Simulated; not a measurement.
**Molecular dynamics of Si₂H₅O₃F (part 1 of 3)**

- system: Si₂H₅O₃F
- method: RKS PBE0-D4/def2-SVP

It belongs to a series of runs on one base structure; here: dynamics from the start. Figures and captions count atoms from 1; the log counts them from 0 in places.

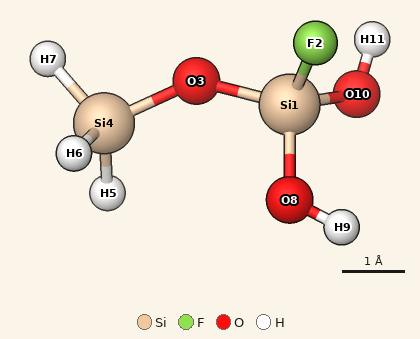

*The input geometry (ball-and-stick view, seen at a tilt; atoms are numbered from 1 in the order of the input).*

Input file
```yaml
crystal:
  periodic: [false, false, false]
  atoms:
    - { symbol: Si, position_ang: [-0.15457, -0.266769, 0.142398] }
    - { symbol: F, position_ang: [-0.096862, 0.556552, 1.529009] }
    - { symbol: O, position_ang: [1.232916, -1.109626, 0.031963] }
    - { symbol: Si, position_ang: [2.529858, -1.330634, -0.992017] }
    - { symbol: H, position_ang: [2.057817, -1.802596, -2.326376] }
    - { symbol: H, position_ang: [3.284579, -0.054907, -1.154239] }
    - { symbol: H, position_ang: [3.410026, -2.362944, -0.378646] }
    - { symbol: O, position_ang: [-0.236345, 0.736678, -1.145046] }
    - { symbol: H, position_ang: [-1.088068, 1.130704, -1.351632] }
    - { symbol: O, position_ang: [-1.498258, -1.204044, 0.174223] }
    - { symbol: H, position_ang: [-1.683192, -1.691114, 0.982063] }
basis:
  gaussian: { orbitals: def2-SVP }
hamiltonian:
  xc: pbe0
  dispersion: d4
md:
  timestep: 0.5
  n_steps: 150
  ensemble: nvt_langevin
  temperature: 300.0
  initial_velocities: maxwell_boltzmann
  seed: 187314
  friction: 0.001
```

Run as:
```bash
dft run input.yaml --threads 2 --pin off --max-ram 3072MiB --backend cpu --events-out ev --progress --plain --runs-dir out
```

Log
```
Engine: dft, aarch64-unknown-linux-gnu
Functional definition: PBE0
  parameter a = 0.25
  parameter kappa = 0.804
  parameter beta = 0.06672455060314922
  exchange = (1 - a)*pbe_x(kappa = kappa, mu = beta*pi^2/3) + a*exact_x
  correlation = pbe_c(beta = beta)
1167 factors; integrals over basis functions are off by at most 3.8e-4 eV
mean field evaluation 1: about -24663.7818 eV, gradient 7.7e1 eV
mean field evaluation 2: about -24654.7166 eV, gradient 1.0e2 eV
mean field evaluation 4: about -24673.3846 eV, gradient 3.8e0 eV
mean field evaluation 8: about -24673.4162 eV, gradient 1.9e-1 eV
mean field evaluation 16: about -24673.4163 eV, gradient 1.9e-5 eV
mean field -24673.41630940 eV, -906.7313251283 hartree, gradient 1.9e-5 eV, S^2 0.000000; 0 other end points of the search recorded, 0 dependent functions left out
the calculation of the forces begins
reference -24673.41633801 eV, -906.7313261798 hartree; 33, 33 occupied and 84, 84 virtual orbitals, 1167 factors
md step     0: t =     0.00 fs  T =   272.7 K  F+E_penalty+E_count = -24673.63689997 eV  E_kin = 0.387780 eV  (26 SCF iters)
these checks for a lower state are left out or cut short: starts, cluster_reference, orbital_swaps, neighbouring_geometries, increment
1167 factors; integrals over basis functions are off by at most 3.7e-4 eV
mean field -24673.41264496 eV, -906.7311904626 hartree, gradient 8.4e-5 eV, S^2 0.000000; 0 other end points of the search recorded, 0 dependent functions left out
the calculation of the forces begins
reference -24673.41267362 eV, -906.7311915157 hartree; 33, 33 occupied and 84, 84 virtual orbitals, 1167 factors
md step     1: t =     0.50 fs  T =   272.1 K  F+E_penalty+E_count = -24673.63321666 eV  E_kin = 0.386875 eV  (26 SCF iters)
[... from here on the SCF iterations and repeated set-up lines of each step are left out, up to the last step ...]
md step     2: t =     1.00 fs  T =   264.9 K  F+E_penalty+E_count = -24673.62316190 eV  E_kin = 0.376716 eV  (25 SCF iters)
md step     3: t =     1.50 fs  T =   252.9 K  F+E_penalty+E_count = -24673.60876542 eV  E_kin = 0.359600 eV  (25 SCF iters)
md step     4: t =     2.00 fs  T =   242.6 K  F+E_penalty+E_count = -24673.59239343 eV  E_kin = 0.344882 eV  (26 SCF iters)
md step     5: t =     2.50 fs  T =   232.8 K  F+E_penalty+E_count = -24673.57620749 eV  E_kin = 0.331070 eV  (25 SCF iters)
md step     6: t =     3.00 fs  T =   228.0 K  F+E_penalty+E_count = -24673.56134672 eV  E_kin = 0.324253 eV  (27 SCF iters)
md step     7: t =     3.50 fs  T =   219.3 K  F+E_penalty+E_count = -24673.54732703 eV  E_kin = 0.311777 eV  (26 SCF iters)
md step     8: t =     4.00 fs  T =   207.3 K  F+E_penalty+E_count = -24673.53355288 eV  E_kin = 0.294740 eV  (26 SCF iters)
md step     9: t =     4.50 fs  T =   196.9 K  F+E_penalty+E_count = -24673.51981006 eV  E_kin = 0.279973 eV  (28 SCF iters)
md step    10: t =     5.00 fs  T =   185.9 K  F+E_penalty+E_count = -24673.50594606 eV  E_kin = 0.264332 eV  (29 SCF iters)
md step    11: t =     5.50 fs  T =   178.8 K  F+E_penalty+E_count = -24673.49234985 eV  E_kin = 0.254210 eV  (29 SCF iters)
md step    12: t =     6.00 fs  T =   168.5 K  F+E_penalty+E_count = -24673.47997201 eV  E_kin = 0.239542 eV  (29 SCF iters)
md step    13: t =     6.50 fs  T =   159.0 K  F+E_penalty+E_count = -24673.46990082 eV  E_kin = 0.226145 eV  (29 SCF iters)
md step    14: t =     7.00 fs  T =   155.1 K  F+E_penalty+E_count = -24673.46155720 eV  E_kin = 0.220474 eV  (30 SCF iters)
md step    15: t =     7.50 fs  T =   154.3 K  F+E_penalty+E_count = -24673.45381078 eV  E_kin = 0.219347 eV  (30 SCF iters)
md step    16: t =     8.00 fs  T =   147.8 K  F+E_penalty+E_count = -24673.44552509 eV  E_kin = 0.210164 eV  (30 SCF iters)
md step    17: t =     8.50 fs  T =   139.2 K  F+E_penalty+E_count = -24673.43564227 eV  E_kin = 0.197890 eV  (30 SCF iters)
md step    18: t =     9.00 fs  T =   130.9 K  F+E_penalty+E_count = -24673.42435294 eV  E_kin = 0.186056 eV  (27 SCF iters)
md step    19: t =     9.50 fs  T =   122.9 K  F+E_penalty+E_count = -24673.41292955 eV  E_kin = 0.174711 eV  (30 SCF iters)
md step    20: t =    10.00 fs  T =   120.1 K  F+E_penalty+E_count = -24673.40365083 eV  E_kin = 0.170776 eV  (30 SCF iters)
md step    21: t =    10.50 fs  T =   116.2 K  F+E_penalty+E_count = -24673.39921400 eV  E_kin = 0.165290 eV  (23 SCF iters)
md step    22: t =    11.00 fs  T =   117.3 K  F+E_penalty+E_count = -24673.40098350 eV  E_kin = 0.166823 eV  (23 SCF iters)
md step    23: t =    11.50 fs  T =   120.6 K  F+E_penalty+E_count = -24673.40886874 eV  E_kin = 0.171442 eV  (23 SCF iters)
md step    24: t =    12.00 fs  T =   132.6 K  F+E_penalty+E_count = -24673.42155526 eV  E_kin = 0.188519 eV  (30 SCF iters)
md step    25: t =    12.50 fs  T =   143.3 K  F+E_penalty+E_count = -24673.43689941 eV  E_kin = 0.203743 eV  (30 SCF iters)
md step    26: t =    13.00 fs  T =   149.6 K  F+E_penalty+E_count = -24673.45235635 eV  E_kin = 0.212780 eV  (30 SCF iters)
md step    27: t =    13.50 fs  T =   160.1 K  F+E_penalty+E_count = -24673.46645893 eV  E_kin = 0.227704 eV  (30 SCF iters)
md step    28: t =    14.00 fs  T =   171.0 K  F+E_penalty+E_count = -24673.47899199 eV  E_kin = 0.243119 eV  (29 SCF iters)
md step    29: t =    14.50 fs  T =   179.3 K  F+E_penalty+E_count = -24673.49002288 eV  E_kin = 0.255006 eV  (29 SCF iters)
md step    30: t =    15.00 fs  T =   183.7 K  F+E_penalty+E_count = -24673.49933911 eV  E_kin = 0.261167 eV  (29 SCF iters)
md step    31: t =    15.50 fs  T =   187.0 K  F+E_penalty+E_count = -24673.50648017 eV  E_kin = 0.265902 eV  (29 SCF iters)
md step    32: t =    16.00 fs  T =   189.6 K  F+E_penalty+E_count = -24673.51143390 eV  E_kin = 0.269516 eV  (26 SCF iters)
md step    33: t =    16.50 fs  T =   197.1 K  F+E_penalty+E_count = -24673.51432171 eV  E_kin = 0.280313 eV  (26 SCF iters)
md step    34: t =    17.00 fs  T =   200.5 K  F+E_penalty+E_count = -24673.51513466 eV  E_kin = 0.285081 eV  (26 SCF iters)
md step    35: t =    17.50 fs  T =   203.7 K  F+E_penalty+E_count = -24673.51449355 eV  E_kin = 0.289648 eV  (26 SCF iters)
md step    36: t =    18.00 fs  T =   197.1 K  F+E_penalty+E_count = -24673.51342324 eV  E_kin = 0.280267 eV  (26 SCF iters)
md step    37: t =    18.50 fs  T =   197.6 K  F+E_penalty+E_count = -24673.51348799 eV  E_kin = 0.281027 eV  (26 SCF iters)
md step    38: t =    19.00 fs  T =   204.8 K  F+E_penalty+E_count = -24673.51593848 eV  E_kin = 0.291136 eV  (27 SCF iters)
md step    39: t =    19.50 fs  T =   205.9 K  F+E_penalty+E_count = -24673.52070594 eV  E_kin = 0.292771 eV  (25 SCF iters)
md step    40: t =    20.00 fs  T =   212.3 K  F+E_penalty+E_count = -24673.52700430 eV  E_kin = 0.301806 eV  (26 SCF iters)
md step    41: t =    20.50 fs  T =   214.4 K  F+E_penalty+E_count = -24673.53292058 eV  E_kin = 0.304776 eV  (26 SCF iters)
md step    42: t =    21.00 fs  T =   213.4 K  F+E_penalty+E_count = -24673.53558275 eV  E_kin = 0.303461 eV  (26 SCF iters)
md step    43: t =    21.50 fs  T =   209.9 K  F+E_penalty+E_count = -24673.53284522 eV  E_kin = 0.298510 eV  (26 SCF iters)
md step    44: t =    22.00 fs  T =   201.2 K  F+E_penalty+E_count = -24673.52460454 eV  E_kin = 0.286061 eV  (26 SCF iters)
md step    45: t =    22.50 fs  T =   190.3 K  F+E_penalty+E_count = -24673.51251535 eV  E_kin = 0.270623 eV  (26 SCF iters)
md step    46: t =    23.00 fs  T =   181.4 K  F+E_penalty+E_count = -24673.49839479 eV  E_kin = 0.257982 eV  (26 SCF iters)
md step    47: t =    23.50 fs  T =   172.5 K  F+E_penalty+E_count = -24673.48372680 eV  E_kin = 0.245206 eV  (26 SCF iters)
md step    48: t =    24.00 fs  T =   163.9 K  F+E_penalty+E_count = -24673.47015259 eV  E_kin = 0.233053 eV  (26 SCF iters)
md step    49: t =    24.50 fs  T =   152.8 K  F+E_penalty+E_count = -24673.45895397 eV  E_kin = 0.217263 eV  (26 SCF iters)
md step    50: t =    25.00 fs  T =   149.5 K  F+E_penalty+E_count = -24673.45038937 eV  E_kin = 0.212622 eV  (26 SCF iters)
md step    51: t =    25.50 fs  T =   147.1 K  F+E_penalty+E_count = -24673.44376551 eV  E_kin = 0.209145 eV  (26 SCF iters)
md step    52: t =    26.00 fs  T =   143.7 K  F+E_penalty+E_count = -24673.43917623 eV  E_kin = 0.204252 eV  (26 SCF iters)
md step    53: t =    26.50 fs  T =   138.8 K  F+E_penalty+E_count = -24673.43700375 eV  E_kin = 0.197414 eV  (26 SCF iters)
md step    54: t =    27.00 fs  T =   140.5 K  F+E_penalty+E_count = -24673.43668438 eV  E_kin = 0.199806 eV  (26 SCF iters)
md step    55: t =    27.50 fs  T =   137.2 K  F+E_penalty+E_count = -24673.43800067 eV  E_kin = 0.195056 eV  (26 SCF iters)
md step    56: t =    28.00 fs  T =   137.2 K  F+E_penalty+E_count = -24673.44076777 eV  E_kin = 0.195123 eV  (26 SCF iters)
md step    57: t =    28.50 fs  T =   135.7 K  F+E_penalty+E_count = -24673.44364636 eV  E_kin = 0.192948 eV  (26 SCF iters)
md step    58: t =    29.00 fs  T =   136.5 K  F+E_penalty+E_count = -24673.44516518 eV  E_kin = 0.194024 eV  (26 SCF iters)
md step    59: t =    29.50 fs  T =   130.9 K  F+E_penalty+E_count = -24673.44405660 eV  E_kin = 0.186179 eV  (27 SCF iters)
md step    60: t =    30.00 fs  T =   126.8 K  F+E_penalty+E_count = -24673.44007757 eV  E_kin = 0.180253 eV  (26 SCF iters)
md step    61: t =    30.50 fs  T =   121.1 K  F+E_penalty+E_count = -24673.43393946 eV  E_kin = 0.172128 eV  (26 SCF iters)
md step    62: t =    31.00 fs  T =   116.7 K  F+E_penalty+E_count = -24673.42760982 eV  E_kin = 0.165930 eV  (26 SCF iters)
md step    63: t =    31.50 fs  T =   113.9 K  F+E_penalty+E_count = -24673.42359847 eV  E_kin = 0.161924 eV  (23 SCF iters)
md step    64: t =    32.00 fs  T =   111.4 K  F+E_penalty+E_count = -24673.42395885 eV  E_kin = 0.158333 eV  (23 SCF iters)
md step    65: t =    32.50 fs  T =   115.5 K  F+E_penalty+E_count = -24673.42990906 eV  E_kin = 0.164158 eV  (23 SCF iters)
md step    66: t =    33.00 fs  T =   123.7 K  F+E_penalty+E_count = -24673.44141977 eV  E_kin = 0.175889 eV  (22 SCF iters)
md step    67: t =    33.50 fs  T =   136.4 K  F+E_penalty+E_count = -24673.45701300 eV  E_kin = 0.193940 eV  (26 SCF iters)
md step    68: t =    34.00 fs  T =   143.9 K  F+E_penalty+E_count = -24673.47401500 eV  E_kin = 0.204579 eV  (26 SCF iters)
md step    69: t =    34.50 fs  T =   157.7 K  F+E_penalty+E_count = -24673.49005038 eV  E_kin = 0.224202 eV  (26 SCF iters)
md step    70: t =    35.00 fs  T =   164.8 K  F+E_penalty+E_count = -24673.50332915 eV  E_kin = 0.234297 eV  (26 SCF iters)
md step    71: t =    35.50 fs  T =   168.5 K  F+E_penalty+E_count = -24673.51318846 eV  E_kin = 0.239524 eV  (25 SCF iters)
md step    72: t =    36.00 fs  T =   178.8 K  F+E_penalty+E_count = -24673.52035725 eV  E_kin = 0.254297 eV  (25 SCF iters)
md step    73: t =    36.50 fs  T =   181.9 K  F+E_penalty+E_count = -24673.52534182 eV  E_kin = 0.258583 eV  (26 SCF iters)
md step    74: t =    37.00 fs  T =   183.1 K  F+E_penalty+E_count = -24673.52779685 eV  E_kin = 0.260328 eV  (26 SCF iters)
md step    75: t =    37.50 fs  T =   186.3 K  F+E_penalty+E_count = -24673.52706781 eV  E_kin = 0.264864 eV  (26 SCF iters)
md step    76: t =    38.00 fs  T =   180.0 K  F+E_penalty+E_count = -24673.52275361 eV  E_kin = 0.255878 eV  (26 SCF iters)
md step    77: t =    38.50 fs  T =   176.2 K  F+E_penalty+E_count = -24673.51535879 eV  E_kin = 0.250546 eV  (26 SCF iters)
md step    78: t =    39.00 fs  T =   168.7 K  F+E_penalty+E_count = -24673.50640432 eV  E_kin = 0.239891 eV  (26 SCF iters)
md step    79: t =    39.50 fs  T =   163.0 K  F+E_penalty+E_count = -24673.49837547 eV  E_kin = 0.231832 eV  (26 SCF iters)
md step    80: t =    40.00 fs  T =   157.8 K  F+E_penalty+E_count = -24673.49348336 eV  E_kin = 0.224419 eV  (26 SCF iters)
md step    81: t =    40.50 fs  T =   159.1 K  F+E_penalty+E_count = -24673.49311693 eV  E_kin = 0.226288 eV  (27 SCF iters)
md step    82: t =    41.00 fs  T =   163.5 K  F+E_penalty+E_count = -24673.49723877 eV  E_kin = 0.232508 eV  (24 SCF iters)
md step    83: t =    41.50 fs  T =   167.1 K  F+E_penalty+E_count = -24673.50471352 eV  E_kin = 0.237623 eV  (26 SCF iters)
md step    84: t =    42.00 fs  T =   169.9 K  F+E_penalty+E_count = -24673.51356637 eV  E_kin = 0.241511 eV  (26 SCF iters)
md step    85: t =    42.50 fs  T =   171.8 K  F+E_penalty+E_count = -24673.52064794 eV  E_kin = 0.244223 eV  (26 SCF iters)
md step    86: t =    43.00 fs  T =   172.6 K  F+E_penalty+E_count = -24673.52355130 eV  E_kin = 0.245438 eV  (26 SCF iters)
md step    87: t =    43.50 fs  T =   178.8 K  F+E_penalty+E_count = -24673.52176789 eV  E_kin = 0.254273 eV  (26 SCF iters)
md step    88: t =    44.00 fs  T =   176.7 K  F+E_penalty+E_count = -24673.51600963 eV  E_kin = 0.251291 eV  (26 SCF iters)
md step    89: t =    44.50 fs  T =   170.4 K  F+E_penalty+E_count = -24673.50809650 eV  E_kin = 0.242315 eV  (26 SCF iters)
md step    90: t =    45.00 fs  T =   164.2 K  F+E_penalty+E_count = -24673.49996678 eV  E_kin = 0.233477 eV  (25 SCF iters)
md step    91: t =    45.50 fs  T =   158.1 K  F+E_penalty+E_count = -24673.49283034 eV  E_kin = 0.224861 eV  (24 SCF iters)
md step    92: t =    46.00 fs  T =   157.4 K  F+E_penalty+E_count = -24673.48672480 eV  E_kin = 0.223868 eV  (26 SCF iters)
md step    93: t =    46.50 fs  T =   156.9 K  F+E_penalty+E_count = -24673.48147446 eV  E_kin = 0.223088 eV  (26 SCF iters)
md step    94: t =    47.00 fs  T =   151.7 K  F+E_penalty+E_count = -24673.47741772 eV  E_kin = 0.215741 eV  (26 SCF iters)
md step    95: t =    47.50 fs  T =   148.5 K  F+E_penalty+E_count = -24673.47556153 eV  E_kin = 0.211179 eV  (26 SCF iters)
md step    96: t =    48.00 fs  T =   147.1 K  F+E_penalty+E_count = -24673.47663927 eV  E_kin = 0.209208 eV  (26 SCF iters)
md step    97: t =    48.50 fs  T =   153.1 K  F+E_penalty+E_count = -24673.48092255 eV  E_kin = 0.217747 eV  (29 SCF iters)
md step    98: t =    49.00 fs  T =   159.5 K  F+E_penalty+E_count = -24673.48827370 eV  E_kin = 0.226802 eV  (26 SCF iters)
md step    99: t =    49.50 fs  T =   161.6 K  F+E_penalty+E_count = -24673.49736988 eV  E_kin = 0.229804 eV  (26 SCF iters)
md step   100: t =    50.00 fs  T =   166.4 K  F+E_penalty+E_count = -24673.50583820 eV  E_kin = 0.236620 eV  (26 SCF iters)
md step   101: t =    50.50 fs  T =   172.9 K  F+E_penalty+E_count = -24673.51116166 eV  E_kin = 0.245816 eV  (26 SCF iters)
md step   102: t =    51.00 fs  T =   175.1 K  F+E_penalty+E_count = -24673.51137324 eV  E_kin = 0.248943 eV  (27 SCF iters)
md step   103: t =    51.50 fs  T =   172.7 K  F+E_penalty+E_count = -24673.50582084 eV  E_kin = 0.245613 eV  (25 SCF iters)
md step   104: t =    52.00 fs  T =   166.7 K  F+E_penalty+E_count = -24673.49598000 eV  E_kin = 0.236981 eV  (26 SCF iters)
md step   105: t =    52.50 fs  T =   159.7 K  F+E_penalty+E_count = -24673.48444969 eV  E_kin = 0.227135 eV  (26 SCF iters)
md step   106: t =    53.00 fs  T =   152.8 K  F+E_penalty+E_count = -24673.47375640 eV  E_kin = 0.217262 eV  (26 SCF iters)
md step   107: t =    53.50 fs  T =   143.3 K  F+E_penalty+E_count = -24673.46564680 eV  E_kin = 0.203767 eV  (23 SCF iters)
md step   108: t =    54.00 fs  T =   135.4 K  F+E_penalty+E_count = -24673.46028800 eV  E_kin = 0.192511 eV  (26 SCF iters)
md step   109: t =    54.50 fs  T =   135.2 K  F+E_penalty+E_count = -24673.45663055 eV  E_kin = 0.192189 eV  (26 SCF iters)
md step   110: t =    55.00 fs  T =   131.7 K  F+E_penalty+E_count = -24673.45402483 eV  E_kin = 0.187283 eV  (26 SCF iters)
md step   111: t =    55.50 fs  T =   131.6 K  F+E_penalty+E_count = -24673.45288756 eV  E_kin = 0.187155 eV  (26 SCF iters)
md step   112: t =    56.00 fs  T =   133.4 K  F+E_penalty+E_count = -24673.45391704 eV  E_kin = 0.189612 eV  (26 SCF iters)
md step   113: t =    56.50 fs  T =   136.7 K  F+E_penalty+E_count = -24673.45785898 eV  E_kin = 0.194346 eV  (26 SCF iters)
md step   114: t =    57.00 fs  T =   142.9 K  F+E_penalty+E_count = -24673.46485885 eV  E_kin = 0.203235 eV  (26 SCF iters)
md step   115: t =    57.50 fs  T =   150.4 K  F+E_penalty+E_count = -24673.47386523 eV  E_kin = 0.213800 eV  (26 SCF iters)
md step   116: t =    58.00 fs  T =   151.3 K  F+E_penalty+E_count = -24673.48297324 eV  E_kin = 0.215164 eV  (26 SCF iters)
md step   117: t =    58.50 fs  T =   157.4 K  F+E_penalty+E_count = -24673.49033048 eV  E_kin = 0.223769 eV  (26 SCF iters)
md step   118: t =    59.00 fs  T =   162.2 K  F+E_penalty+E_count = -24673.49406276 eV  E_kin = 0.230638 eV  (26 SCF iters)
md step   119: t =    59.50 fs  T =   162.9 K  F+E_penalty+E_count = -24673.49298509 eV  E_kin = 0.231585 eV  (26 SCF iters)
md step   120: t =    60.00 fs  T =   156.8 K  F+E_penalty+E_count = -24673.48770379 eV  E_kin = 0.222962 eV  (26 SCF iters)
md step   121: t =    60.50 fs  T =   150.4 K  F+E_penalty+E_count = -24673.48036623 eV  E_kin = 0.213796 eV  (26 SCF iters)
md step   122: t =    61.00 fs  T =   146.1 K  F+E_penalty+E_count = -24673.47440789 eV  E_kin = 0.207737 eV  (26 SCF iters)
md step   123: t =    61.50 fs  T =   145.3 K  F+E_penalty+E_count = -24673.47303649 eV  E_kin = 0.206642 eV  (27 SCF iters)
md step   124: t =    62.00 fs  T =   151.4 K  F+E_penalty+E_count = -24673.47719256 eV  E_kin = 0.215300 eV  (26 SCF iters)
md step   125: t =    62.50 fs  T =   157.5 K  F+E_penalty+E_count = -24673.48600656 eV  E_kin = 0.223995 eV  (26 SCF iters)
md step   126: t =    63.00 fs  T =   164.6 K  F+E_penalty+E_count = -24673.49796449 eV  E_kin = 0.234011 eV  (26 SCF iters)
md step   127: t =    63.50 fs  T =   172.5 K  F+E_penalty+E_count = -24673.51031036 eV  E_kin = 0.245334 eV  (26 SCF iters)
md step   128: t =    64.00 fs  T =   181.2 K  F+E_penalty+E_count = -24673.52137105 eV  E_kin = 0.257573 eV  (26 SCF iters)
md step   129: t =    64.50 fs  T =   186.7 K  F+E_penalty+E_count = -24673.53083737 eV  E_kin = 0.265457 eV  (26 SCF iters)
md step   130: t =    65.00 fs  T =   189.9 K  F+E_penalty+E_count = -24673.53833723 eV  E_kin = 0.269946 eV  (25 SCF iters)
md step   131: t =    65.50 fs  T =   191.1 K  F+E_penalty+E_count = -24673.54356938 eV  E_kin = 0.271725 eV  (25 SCF iters)
md step   132: t =    66.00 fs  T =   191.8 K  F+E_penalty+E_count = -24673.54682980 eV  E_kin = 0.272668 eV  (25 SCF iters)
md step   133: t =    66.50 fs  T =   191.4 K  F+E_penalty+E_count = -24673.54795260 eV  E_kin = 0.272171 eV  (25 SCF iters)
md step   134: t =    67.00 fs  T =   188.3 K  F+E_penalty+E_count = -24673.54594874 eV  E_kin = 0.267721 eV  (25 SCF iters)
md step   135: t =    67.50 fs  T =   183.6 K  F+E_penalty+E_count = -24673.54013362 eV  E_kin = 0.261096 eV  (24 SCF iters)
md step   136: t =    68.00 fs  T =   175.8 K  F+E_penalty+E_count = -24673.53069704 eV  E_kin = 0.249897 eV  (25 SCF iters)
md step   137: t =    68.50 fs  T =   165.8 K  F+E_penalty+E_count = -24673.51932462 eV  E_kin = 0.235784 eV  (25 SCF iters)
md step   138: t =    69.00 fs  T =   157.0 K  F+E_penalty+E_count = -24673.50867194 eV  E_kin = 0.223164 eV  (25 SCF iters)
md step   139: t =    69.50 fs  T =   150.5 K  F+E_penalty+E_count = -24673.50135442 eV  E_kin = 0.213995 eV  (25 SCF iters)
md step   140: t =    70.00 fs  T =   150.9 K  F+E_penalty+E_count = -24673.49888505 eV  E_kin = 0.214590 eV  (26 SCF iters)
md step   141: t =    70.50 fs  T =   150.8 K  F+E_penalty+E_count = -24673.50087349 eV  E_kin = 0.214467 eV  (26 SCF iters)
md step   142: t =    71.00 fs  T =   156.5 K  F+E_penalty+E_count = -24673.50563832 eV  E_kin = 0.222547 eV  (26 SCF iters)
md step   143: t =    71.50 fs  T =   162.5 K  F+E_penalty+E_count = -24673.51072796 eV  E_kin = 0.231003 eV  (26 SCF iters)
md step   144: t =    72.00 fs  T =   163.7 K  F+E_penalty+E_count = -24673.51408038 eV  E_kin = 0.232735 eV  (25 SCF iters)
md step   145: t =    72.50 fs  T =   162.6 K  F+E_penalty+E_count = -24673.51451724 eV  E_kin = 0.231256 eV  (27 SCF iters)
md step   146: t =    73.00 fs  T =   161.0 K  F+E_penalty+E_count = -24673.51207576 eV  E_kin = 0.228911 eV  (26 SCF iters)
md step   147: t =    73.50 fs  T =   161.1 K  F+E_penalty+E_count = -24673.50713659 eV  E_kin = 0.229118 eV  (26 SCF iters)
md step   148: t =    74.00 fs  T =   155.0 K  F+E_penalty+E_count = -24673.50030709 eV  E_kin = 0.220404 eV  (26 SCF iters)
```

Run time: the PBE0-D4/def2-SVP dynamics run behind this (11 atoms in its input) took 6.7 min of wall time on 2 threads of Arm Neoverse V2, with a peak memory of 0.27 GiB. The host was shared, and the program was a development build.
